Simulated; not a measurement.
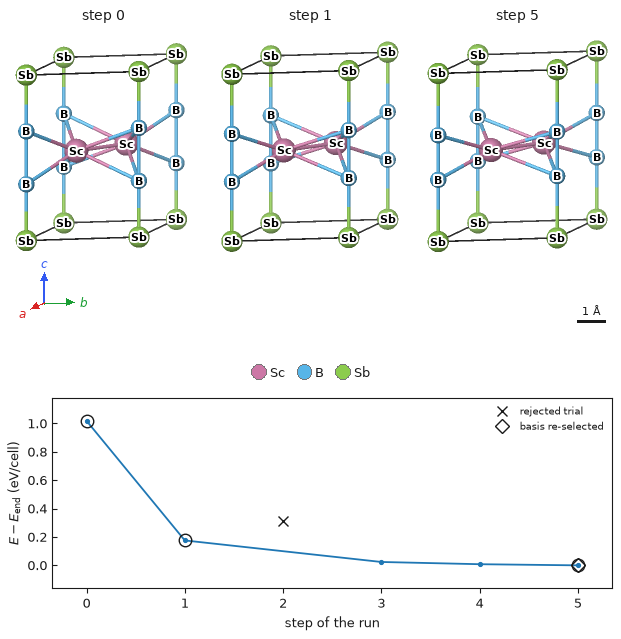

Frames of a relaxation of solid Sc₂B₂Sb (a generated structure, set up in P6/mmm) (coarse preliminary run), marked on the history of the run. A ball-and-stick model of the cell of the calculation, seen slightly off an axis.

Theory: DFT PBE, scalar-relativistic, plane waves, PAW. Set-up: plane-wave cutoff 420 eV; k-point mesh 6 × 6 × 4; occupations gaussian; smearing width 0.1 eV; no spin polarisation; cell and atoms relaxed; force threshold 0.04 eV/Å; at most 70 steps.

What happens along the run?

Answer. The largest moves relative to the cell, 0.17 Å, are those of B atoms. Sc and Sb stay in place. The volume changes by +13.3 %, with a = b 4.116 → 4.347 Å (+5.6 %), c 6.024 → 6.120 Å (+1.6 %). Among the contacts that change: B–B 1.928 → 1.619 Å, B–Sb 2.048 → 2.251 Å, Sc–Sc 2.376 → 2.510 Å, B–Sc 2.564 → 2.637 Å. The space group stays P6/mmm (No. 191). Over 3 accepted moves (5 points after the start) the energy falls by 1.019 eV per cell of the calculation. Largest force component: 3.8 eV/Å at the start, 0.03 eV/Å at the end. The pressure goes from 8.92 to 0.06 GPa. The line search rejected the trial step at point 2 of the run, counted from 0. The SCF was repeated once at an unchanged geometry on a basis and grid sized afresh for the cell, which shifted the energy by 8.1 meV per cell of the calculation at most. Energy changes below include the shifts from bases selected anew. From step 0 to 1: B atoms move most (0.10 Å), volume +8.7 %, energy −0.843 eV per cell of the calculation. From step 1 to 5: B atoms move most (0.07 Å), volume +4.3 %, energy −0.176 eV per cell of the calculation.

```
step  E − E(0), meV/atom  largest force component, eV/Å  pressure, GPa  volume, Å³/atom                      note
   0                0.00                         3.8486           8.92           17.677                          
   1             -168.58                         1.9616           1.74           19.209                          
   2             -141.50                         4.1135           4.06           19.482                  rejected
   3             -198.94                         0.6849           0.45           19.773                          
   4             -202.09                         0.0291           0.00           20.029                          
   5             -203.70                         0.0299           0.06           20.029  same geometry, new basis
```

The PBE cell relaxation behind this (5 atoms in its input) took 23 s (wall time) on one thread of Arm Neoverse V2, with a peak memory of 0.39 GiB. Command: `dft run input.yaml --threads 1 --pin off --max-ram 2560MiB --backend cpu --events-out ev --progress --plain --runs-dir out`. The host was shared with other jobs. The program was a development build.
